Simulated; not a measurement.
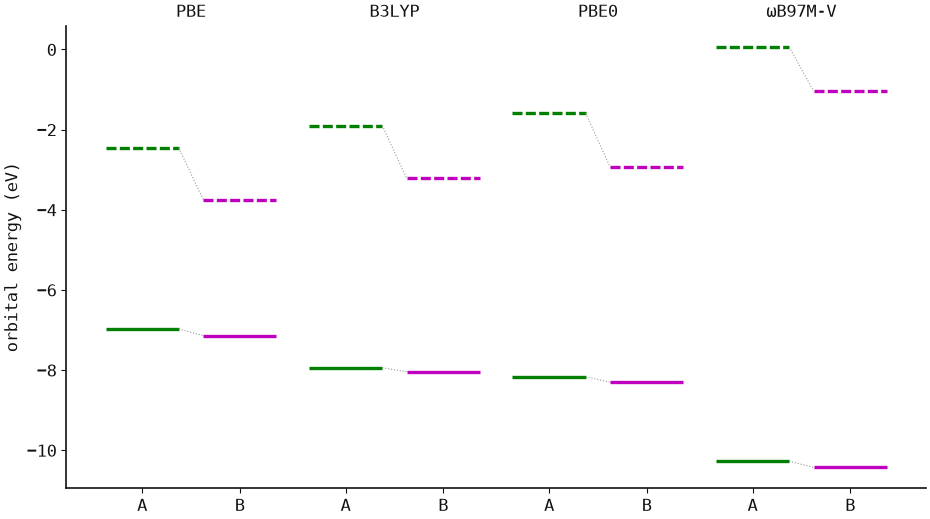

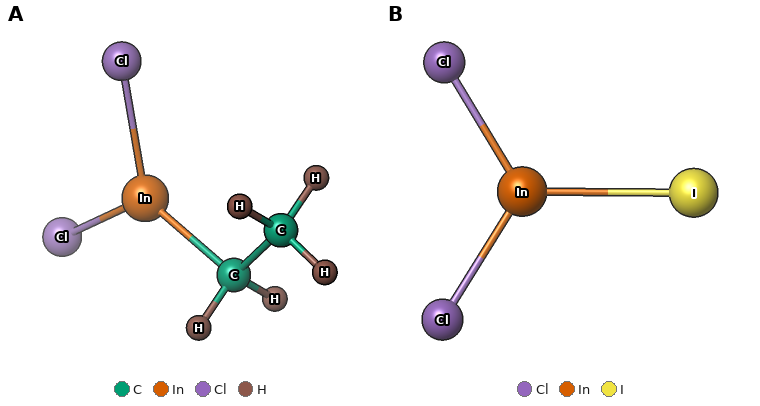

One change: A, C₂H₅Cl₂In (SMILES C[CH2][In]([Cl])[Cl]), becomes B, InICl₂ (SMILES [Cl][In]([Cl])[I]). C₂H₅ on In is replaced by I. HOMO (solid) and LUMO (dashed) computed in def2-TZVPP at PBE0-D4/def2-TZVP geometries, both minima by their frequencies, gas phase. Empty levels above zero depend strongly on the basis.

Q: What does the change do to HOMO and LUMO?

A: PBE: the HOMO falls by 0.17 eV, the LUMO falls by 1.29 eV, and the separation goes from 4.51 to 3.40 eV. B3LYP: the HOMO falls by 0.10 eV, the LUMO falls by 1.32 eV, and the separation goes from 6.04 to 4.82 eV. PBE0: the HOMO falls by 0.14 eV, the LUMO falls by 1.35 eV, and the separation goes from 6.57 to 5.37 eV. ωB97M-V: the HOMO falls by 0.16 eV, the LUMO falls by 1.10 eV, and the separation goes from 10.33 to 9.39 eV.

Q: Do the functionals agree on the effect?

A: They agree on the direction for both levels; the HOMO shift lies between −0.17 and −0.10 eV and the LUMO shift between −1.35 and −1.10 eV, while the separations themselves differ by up to 6.0 eV between functionals.

Caveats: core potentials past krypton; spin-orbit coupling is left out, and with In and I it can shift these values; one conformer of each flexible molecule.
